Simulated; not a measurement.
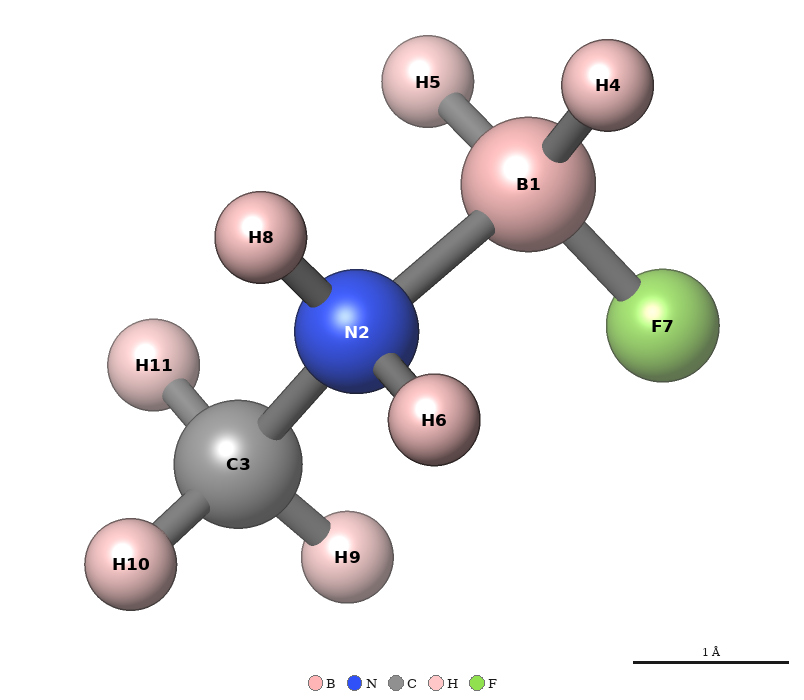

Orthographic view. Distant atoms are faded towards the background colour. Computed geometry: PBE0-D4/def2-TZVP optimisation.

Give the geometry as a Z-matrix, atoms in numerical order, with these reference atoms: 2 to 1; 3 to 2, 1; 4 to 1, 2, 3; 5 to 1, 4, 2; 6 to 2, 3, 1; 7 to 1, 4, 5; 8 to 2, 6, 3; 9 to 3, 2, 8; 10 to 3, 9, 2; 11 to 3, 9, 10.

```
B  
N    1   1.643
C    2   1.471   1   113.8
H    1   1.218   2   104.4   3   179.1
H    1   1.219   4   114.5   2   113.7
H    2   1.017   3   110.1   1  -120.4
F    1   1.399   4   113.8   5   133.5
H    2   1.016   6   106.9   3   120.4
H    3   1.088   2   108.1   8   177.7
H    3   1.091   9   110.1   2  -122.2
H    3   1.089   9   108.6  10  -120.6
```

Cost: the PBE0-D4/def2-TZVP run behind this (11 atoms in its input) needed 69 s on 4 threads of Intel Xeon at 2.5 GHz. The host was shared, so the time is rough. The program was a development build.
